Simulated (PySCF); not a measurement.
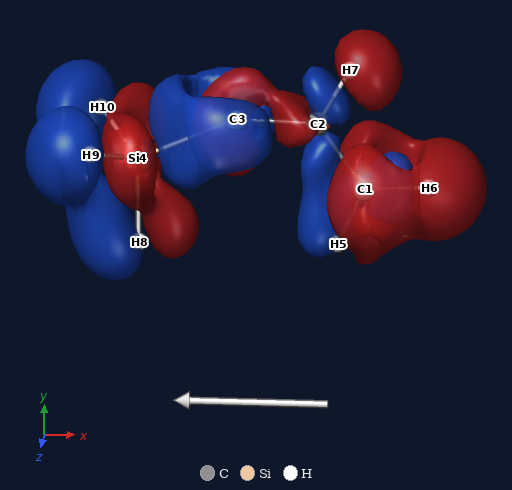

Figure 1: C3H6Si, triplet, SMILES `C=C[C][SiH3]`. Change of the electron density in a uniform field of 0.10 V/Å along −x (arrow), surfaces at ±0.0008 e/Å³ (red: gain, blue: loss).

Level of theory: M06-2X/def2-SVPD (PySCF), at a geometry from GFN2-xTB. No frequency check shows the geometry to be a minimum. The stability of the open-shell solution wasn't checked. This spin state may not be the molecule's ground state. GFN2-xTB doesn't know the spin state, so this open-shell geometry is rough.

Input

```python
import numpy as np
from pyscf import gto, scf, dft
from pyscf.scf import atom_ks, atom_hf
from scipy.linalg import block_diag

def solve(mol, dm0=None, hcore=None):
    mf = (dft.UKS if mol.spin else dft.RKS)(mol, xc='m062x')
    mf.grids.level = 3
    mf = mf.density_fit(auxbasis='def2-universal-jkfit')
    mf.conv_tol, mf.max_cycle = 1e-8, 80
    if hcore is not None:
        mf.get_hcore = lambda *args: hcore
    mf.kernel(dm0)
    if not mf.converged:
        mf = mf.newton().run(mf.mo_coeff, mf.mo_occ, max_cycle=30)
    assert mf.converged, 'SCF not converged'
    return mf

mol = gto.M(atom='''
C      2.18160    -0.57826     0.00027
C      1.40512     0.55501     0.00015
C      0.05503     0.59657    -0.00236
Si    -1.61090    -0.13735    -0.00013
H      1.72777    -1.55303    -0.00331
H      3.25499    -0.52010     0.00390
H      1.92946     1.51127     0.00210
H     -1.59441    -1.60976    -0.00085
H     -2.30486     0.32613     1.20972
H     -2.31089     0.32845    -1.19822
''', basis='def2-svpd', charge=0, spin=2, verbose=4)
field = np.array([-0.002, -0.0, -0.0])  # atomic units
mol.set_common_orig(mol.atom_charges() @ mol.atom_coords() / mol.atom_charges().sum())
mf = solve(mol)
out = dict(dm0=mf.make_rdm1(), d0=mf.dip_moment(unit='AU'), e0=mf.e_tot)
for name, sign in (('p', 1), ('m', -1)):
    h = mf.get_hcore() + sign * np.einsum('x,xij->ij', field, mol.intor('int1e_r'))
    mi = solve(mol, mf.make_rdm1(), h)
    out.update({'dm' + name: mi.make_rdm1(), 'd' + name: mi.dip_moment(unit='AU'), 'e' + name: mi.e_tot})
# spherically averaged free atoms, for the promolecule
atm = atom_ks.get_atm_nrks(mol, xc='m062x')
pro = block_diag(*[(atm[a[0]][2] * atm[a[0]][3]) @ atm[a[0]][2].T for a in mol._atom])
np.savez('result.npz', pro=pro, **out)
```

Launched as:

```sh
OMP_NUM_THREADS=1 python input.py
```

The run took 2.5 min on 1 thread of Arm Neoverse V2 (shared host), peak memory 0.67 GiB.

Partitions, critical points and surface values were worked out afterwards from this run's density.

Question: What dipole is induced, and what polarisability does it imply?

Answer: The induced dipole is 0.47 D (along the field); α along this axis, from the fields in both directions, is 93 bohr³ (13.8 Å³).

Question: Which atoms gain and lose the most charge?

Answer: Electrons gather most on C1 (Hirshfeld charge changes by −0.007 e) and leave Si4 most (+0.005 e); 0.034 electrons are displaced in all.
